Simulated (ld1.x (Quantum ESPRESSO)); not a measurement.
# A PAW potential for ytterbium, from input to tests

Aim: build the potential from the settings below, then test how well it stands in for the atom: other configurations, scattering, ghost states and the plane-wave cutoff that it needs.

Program: ld1.x (Quantum ESPRESSO) 7.5. Reference atom: PBEsol, scalar-relativistic, spherical and spin-unpolarised. All values are calculated.

### Step 1. Settings

The settings as typed:

* element: ytterbium (Yb, Z = 70)
* type: PAW
* frozen core: [Kr] 4d10
* valence charge: 24
* reference configuration: 4f14 5s2 5p6 5d0 6s2 6p0
* partial waves: 5s (bound): rcut 1.75, rcutus 1.85 bohr; 6s (bound): rcut 1.75, rcutus 1.85 bohr; 5p (bound): rcut 2.30, rcutus 2.90 bohr; 6p (bound, empty): rcut 2.30, rcutus 2.90 bohr; 5d (bound, empty): rcut 3.90, rcutus 4.15 bohr; 5d channel at 0.55 Ry: rcut 3.90, rcutus 4.15 bohr; 4f (bound): rcut 0.55, rcutus 0.65 bohr; 4f channel at 1.2 Ry: rcut 0.55, rcutus 0.65 bohr
* local potential: all-electron potential smoothed inside 0.60 bohr (lloc = -1)
* core correction: a·sin(br)/r model core, default radius (core density twice the valence density)
* augmentation charge: BESSEL, radius 0.40 bohr

### Step 2. The generation run

Yb.in

```
 &input
   title='Yb', zed=70., rel=1, dft='PBESOL', iswitch=3,
   config='[Xe] 4f14 5d0 6s2 6p0',
   nld=4, rlderiv=4.50, eminld=-6.0, emaxld=5.0, deld=0.02
 /
 &inputp
   pseudotype=3, lpaw=.true., tm=.true., lloc=-1, rcloc=0.60,
   nlcc=.true.,
   which_augfun='BESSEL', rmatch_augfun=0.40,
   file_pseudopw='Yb.UPF', file_wfcaegen='ae.wfc', file_wfcncgen='nc.wfc', file_beta='beta', file_chi='chi', file_wfcusgen='us.wfc'
 /
8
5S  1  0   2.00   0.00  1.75  1.85  0.0
6S  2  0   2.00   0.00  1.75  1.85  0.0
5P  2  1   6.00   0.00  2.30  2.90  0.0
6P  3  1   0.00   0.00  2.30  2.90  0.0
5D  3  2   0.00   0.00  3.90  4.15  0.0
5D  3  2   0.00   0.55  3.90  4.15  0.0
4F  4  3  14.00   0.00  0.55  0.65  0.0
4F  4  3   0.00   1.20  0.55  0.65  0.0
 &test
   configts(1)='4f14 5s2 5p6 5d0 6s2 6p0'
 /
```

Run with:

```sh
ld1.x < Yb.in > Yb.out
```

What the program wrote to Yb.out (without the banner and most projector matrices):

```text
     Program LD1 v.7.5
     --------------------------- All-electron run ----------------------------

     Yb
     scalar relativistic calculation

     atomic number is 70.00
     dft =PBESOL   lsd =0 sic =0 latt =0  beta=0.20 tr2=1.0E-14
     Exchange-correlation= PBESOL
                           (   1   4  10   8   0   0   0)
     mesh =1269 r(mesh) =  99.63413 a.u. xmin = -7.00 dx = 0.01250
     1 Ry =  13.60569312 eV, c = 137.03599908

     n l     nl                  e(Ry)          e(Ha)          e(eV)
     1 0     1S 1( 2.00)     -4499.7418     -2249.8709    -61222.1055
     2 0     2S 1( 2.00)      -762.3879      -381.1940    -10372.8161
     2 1     2P 1( 6.00)      -671.9551      -335.9775     -9142.4144
     3 0     3S 1( 2.00)      -171.8240       -85.9120     -2337.7846
     3 1     3P 1( 6.00)      -144.5695       -72.2848     -1966.9685
     4 0     4S 1( 2.00)       -33.7819       -16.8909      -459.6255
     4 1     4P 1( 6.00)       -24.8361       -12.4180      -337.9119
     3 2     3D 1(10.00)      -111.3884       -55.6942     -1515.5160
     5 0     5S 1( 2.00)        -4.0404        -2.0202       -54.9721
     5 1     5P 1( 6.00)        -2.0182        -1.0091       -27.4595
     4 2     4D 1(10.00)       -13.0682        -6.5341      -177.8024
     4 3     4F 1(14.00)        -0.2249        -0.1124        -3.0596
     5 2     5D 1( 0.00)        -0.0499        -0.0249        -0.6784
     6 0     6S 1( 2.00)        -0.2893        -0.1447        -3.9362
     6 1     6P 1( 0.00)        -0.0797        -0.0398        -1.0841

     final scf error:  7.7E-15 reached in  34 iterations

     Etot =  -28110.876065 Ry,  -14055.438033 Ha, -382467.953163 eV

     Ekin =   30636.252158 Ry,   15318.126079 Ha,  416827.445300 eV
     Encl =  -69211.796673 Ry,  -34605.898336 Ha, -941674.466021 eV
     Eh   =   11041.470558 Ry,    5520.735279 Ha,  150226.860045 eV
     Exc  =    -576.802109 Ry,    -288.401054 Ha,   -7847.792487 eV

     normalization and overlap integrals

     s(1S/1S) =  1.000000  <r> =   0.0197  <r2> =    0.0005  r(max) =   0.0123
     s(2S/2S) =  1.000000  <r> =   0.0833  <r2> =    0.0082  r(max) =   0.0708
     s(2P/2P) =  1.000000  <r> =   0.0742  <r2> =    0.0067  r(max) =   0.0572
     s(3S/3S) =  1.000000  <r> =   0.2168  <r2> =    0.0537  r(max) =   0.1997
     s(3P/3P) =  1.000000  <r> =   0.2163  <r2> =    0.0542  r(max) =   0.1972
     s(4S/4S) =  1.000000  <r> =   0.4880  <r2> =    0.2689  r(max) =   0.4557
     s(4P/4P) =  1.000000  <r> =   0.5184  <r2> =    0.3059  r(max) =   0.4790
     s(3D/3D) =  1.000000  <r> =   0.1961  <r2> =    0.0451  r(max) =   0.1595
     s(5S/5S) =  1.000000  <r> =   1.2080  <r2> =    1.6462  r(max) =   1.0661
     s(5P/5P) =  1.000000  <r> =   1.4507  <r2> =    2.4070  r(max) =   1.2386
     s(4D/4D) =  1.000000  <r> =   0.5602  <r2> =    0.3646  r(max) =   0.4912
     s(4F/4F) =  1.000001  <r> =   0.7912  <r2> =    0.8859  r(max) =   0.4851
     s(5D/5D) =  1.000000  <r> =   3.8321  <r2> =   19.6663  r(max) =   2.1202
     s(6S/6S) =  1.000000  <r> =   3.9084  <r2> =   17.4593  r(max) =   3.2838
     s(6P/6P) =  1.000000  <r> =   5.7870  <r2> =   39.0182  r(max) =   4.6600

     ------------------------ End of All-electron run ------------------------

     --------------------- Generating PAW atomic setup --------------------

      Generating local potential from pseudized AE potential:
      Matching radius rcloc =   0.6000

      Local pseudo, rcloc= 0.607 Estimated cut-off energy=    66.91 Ry

      Computing core charge for nlcc:

       r > 0.60 : true rho core
       r < 0.60 : rho core = a sin(br)/r    a=  92.24  b=   4.15

      Integrated core pseudo-charge :  19.95
      Wfc-us  5S rcutus= 1.871  Estimated cut-off energy=    15.54 Ry
      Wfc-us  6S rcutus= 1.871  Estimated cut-off energy=    30.94 Ry
      Wfc-us  5P rcutus= 2.934  Estimated cut-off energy=    10.26 Ry
      Wfc-us  6P rcutus= 2.934  Estimated cut-off energy=    19.28 Ry
      Wfc-us  5D rcutus= 4.164  Estimated cut-off energy=     6.57 Ry
      Wfc-us  5D rcutus= 4.164  Estimated cut-off energy=    12.48 Ry
      Wfc-us  4F rcutus= 0.655  Estimated cut-off energy=   361.01 Ry
      Wfc-us  4F rcutus= 0.655  Estimated cut-off energy=   365.89 Ry

     Required augmentation: BESSEL   radius:    0.400000
     Suggested rho cutoff for augmentation: 956.06 Ry

     Estimated PAW energy =-1002.748477 Ryd

     The PAW screened D coefficients
    31.42767    13.39772     0.00000     0.00000     0.00000     0.00000
     0.00000     0.00000
    13.39772     5.68473     0.00000     0.00000     0.00000     0.00000
     0.00000     0.00000
     0.00000     0.00000    -0.69384     1.67568     0.00000     0.00000
     0.00000     0.00000
     0.00000     0.00000     1.67568     2.43821     0.00000     0.00000
     0.00000     0.00000
     0.00000     0.00000     0.00000     0.00000    -0.06638     0.10846
     0.00000     0.00000
     0.00000     0.00000     0.00000     0.00000     0.10846    -0.12248
     0.00000     0.00000
     0.00000     0.00000     0.00000     0.00000     0.00000     0.00000
    -3.72682    -2.64367
     0.00000     0.00000     0.00000     0.00000     0.00000     0.00000
    -2.64367    -1.87110

     The PAW descreened D coefficients (US)
   -72.24429   -32.47480     0.00000     0.00000     0.00000     0.00000
     0.00000     0.00000
   -32.47480   -13.61142     0.00000     0.00000     0.00000     0.00000
     0.00000     0.00000
     0.00000     0.00000   107.28206   -32.90481     0.00000     0.00000
     0.00000     0.00000
     0.00000     0.00000   -32.90481   -54.80072     0.00000     0.00000
     0.00000     0.00000
     0.00000     0.00000     0.00000     0.00000    49.17217    -5.47549
     0.00000     0.00000
     0.00000     0.00000     0.00000     0.00000    -5.47549   -75.84183
     0.00000     0.00000
     0.00000     0.00000     0.00000     0.00000     0.00000     0.00000
    20.61811    15.07603
     0.00000     0.00000     0.00000     0.00000     0.00000     0.00000
    15.07603    11.16235

     ------------------- End of pseudopotential generation -------------------

     [... the all-electron block is printed once more ...]


     Computing logarithmic derivative in   4.51667
     Computing logarithmic derivative in   4.51667
     Computing the partial wave expansion
     R is outside the sphere for l=    0 j= 0.00
     R is outside the sphere for l=    0 j= 0.00
     R is outside the sphere for l=    1 j= 0.00
     R is outside the sphere for l=    1 j= 0.00
     R is outside the sphere for l=    2 j= 0.00
     R is outside the sphere for l=    2 j= 0.00
     R is outside the sphere for l=    3 j= 0.00
     R is outside the sphere for l=    3 j= 0.00

     ---------------------- Testing the pseudopotential ----------------------

     Yb
     scalar relativistic calculation

     atomic number is 70.00   valence charge is 24.00
     dft = SLA  PW   PSX  PSC   lsd =0 sic =0 latt =0  beta=0.20 tr2=1.0E-14
     mesh =1269 r(mesh) =  99.63413 xmin = -7.00 dx = 0.01250

     n l     nl             e AE (Ry)        e PS (Ry)    De AE-PS (Ry)
     4 3     4F   1(14.00)       -0.22488       -0.22521        0.00034
     1 0     5S   1( 2.00)       -4.04038       -4.04105        0.00067
     2 1     5P   1( 6.00)       -2.01824       -2.01887        0.00063
     3 2     5D   1( 0.00)       -0.04986       -0.05005        0.00019
     2 0     6S   1( 2.00)       -0.28930       -0.28946        0.00016
     3 1     6P   1( 0.00)       -0.07968       -0.07973        0.00005

     eps = 7.7E-16  iter = 26

     Etot =  -28110.876065 Ry,  -14055.438033 Ha, -382467.953163 eV
     Etotps = -1002.742086 Ry,    -501.371043 Ha,  -13643.001108 eV

     Ekin =     893.040386 Ry,     446.520193 Ha,   12150.433435 eV
     Encl =   -1798.719173 Ry,    -899.359586 Ha,  -24472.821079 eV
     Ehrt =     479.737474 Ry,     239.868737 Ha,    6527.160848 eV
     Ecxc =    -576.800773 Ry,    -288.400387 Ha,   -7847.774313 eV
     (Ecc =     -68.913583 Ry,     -34.456791 Ha,    -937.617058 eV)

     ---------------------- End of pseudopotential test ----------------------
```

Run time: 2.2 s. Hardware: 1 thread of Neoverse-V1, shared host. This counts the later configuration tests of the new file too.

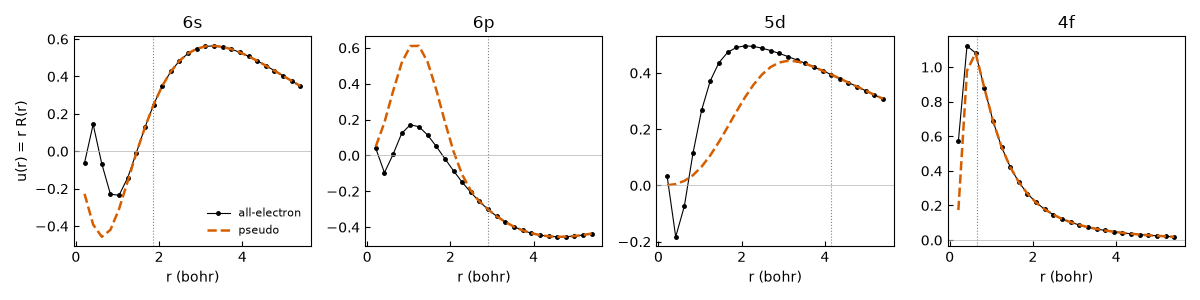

Bound waves of the atom and their pseudo partners (6s, 6p, 5d, 4f), with the matching radii dotted. The curves join 26 sampled radii, too few to resolve the innermost nodes.

### Step 3. Transferability test

Yb.test.in

```
 &input
   title='Yb', zed=70., rel=1, dft='PBESOL', iswitch=2,
   config='[Xe] 4f14 5d0 6s2 6p0'
 /
 &test
   file_pseudo='Yb.UPF', nconf=8,
   configts(1)='4f14 5s2 5p6 5d0 6s2 6p0',
   configts(2)='4f14 5s2 5p6 5d0 6s1 6p0',
   configts(3)='4f14 5s2 5p6 5d0 6s0 6p0',
   configts(4)='4f13 5s2 5p6 5d0 6s0 6p0',
   configts(5)='4f14 5s2 5p6 5d0 6s1 6p1',
   configts(6)='4f13 5s2 5p6 5d1 6s1 6p0',
   configts(7)='4f13 5s2 5p6 5d0 6s2 6p0',
   configts(8)='4f14 5s2 5p6 5d0.5 6s1.5 6p0'
 /
```

Run with:

```sh
ld1.x < Yb.test.in > Yb.test.out
```

Yb.test.out, the pseudopotential blocks:

```text
     ---------------------- Testing the pseudopotential ----------------------

     Yb
     scalar relativistic calculation

     atomic number is 70.00   valence charge is 24.00
     dft =SLA  PW   PSX  PSC   lsd =0 sic =0 latt =0  beta=0.20 tr2=1.0E-14
     mesh =1269 r(mesh) =  99.63413 xmin = -7.00 dx = 0.01250

     n l     nl             e AE (Ry)        e PS (Ry)    De AE-PS (Ry)
     4 3     4F   1(14.00)       -0.22488       -0.22521        0.00034
     1 0     5S   1( 2.00)       -4.04038       -4.04105        0.00067
     2 1     5P   1( 6.00)       -2.01824       -2.01887        0.00063
     3 2     5D   1( 0.00)       -0.04986       -0.05005        0.00019
     2 0     6S   1( 2.00)       -0.28930       -0.28946        0.00016
     3 1     6P   1( 0.00)       -0.07968       -0.07973        0.00005

     eps = 3.5E-15  iter = 30

     Etot =  -28110.876065 Ry,  -14055.438033 Ha, -382467.953163 eV
     Etotps = -1002.742086 Ry,    -501.371043 Ha,  -13643.001109 eV

     Ekin =     893.040386 Ry,     446.520193 Ha,   12150.433433 eV
     Encl =   -1798.719173 Ry,    -899.359586 Ha,  -24472.821078 eV
     Ehrt =     479.737474 Ry,     239.868737 Ha,    6527.160849 eV
     Ecxc =    -576.800773 Ry,    -288.400387 Ha,   -7847.774312 eV
     (Ecc =     -68.913583 Ry,     -34.456791 Ha,    -937.617058 eV)

     ---------------------- End of pseudopotential test ----------------------
```

7 tests gave no usable energy difference (4f14 5s2 5p6 5d0 6s1 6p0; 4f14 5s2 5p6 5d0 6s0 6p0; 4f13 5s2 5p6 5d0 6s0 6p0; 4f14 5s2 5p6 5d0 6s1 6p1; others); the test run stopped with "negative rho".

### Step 4. Scattering by logarithmic derivatives

Taken from the files of the generation run. The phase is arctan(r·u′/u) with u = r·R, unwrapped, with energies in Ry. A pole is an energy at which the radial function vanishes at the test radius. The pseudo phase is shifted by a multiple of π to meet the all-electron one at the reference energy. Levels narrower than the energy grid can be missing from the poles. Left out: s, p, d, where the overlap operator is not positive , so their phases aren't trusted. The last column is the largest difference on the grid between −1 and +1 Ry.

| channel | radius (bohr) | reference (Ry) | poles AE | poles PS | window around the reference with phases within 0.05 rad (Ry) | largest difference near zero (rad) |
| --- | --- | --- | --- | --- | --- | --- |
| f | 4.52 | -0.22 | -0.23, 1.54, 3.88 | -0.23, 1.54, 3.88 | the whole range | 0.001 |

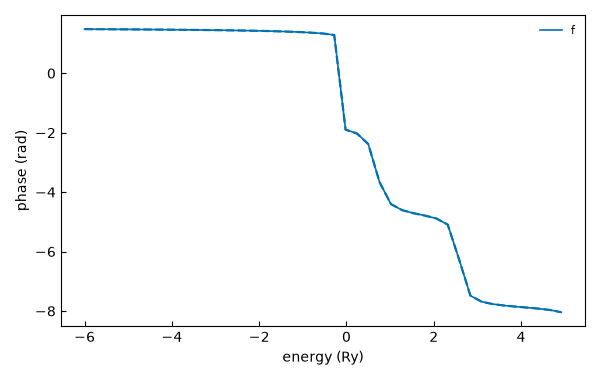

Phases by channel: all-electron solid, pseudo dashed.

### Step 5. Cutoff and ghost test in a Bessel basis

This step uses the generator's waves and projectors in a separate script. Basis: spherical Bessel functions vanishing at 20 bohr, q² up to the cutoff; potential fixed at the reference.

No cutoffs are read. The overlap operator is not positive in s, p, d (lowest eigenvalue -19.016), so the test is not defined there. The ghost test is not conclusive.

### Step 6. What came out

```
                                                quantity                        value
                                                 cutoffs               not determined
                                            bound ghosts               not determined
                                     configuration tests  no usable energy difference
largest phase difference near zero energy, channels read                    0.001 rad
         lowest eigenvalue of the overlap (Bessel basis)                  -19.016 (d)
```

What this shows: The overlap operator is not positive definite in s, p, d, so a plane-wave run would break down once the basis is large enough. The test run broke off, so later configurations gave nothing; no test gave an energy difference. No cutoffs are read. Ghosts could not be judged. Near zero energy the phases of the channels with partial waves that could be evaluated agree within 0.001 rad. All of this concerns the isolated atom, not yet a solid.
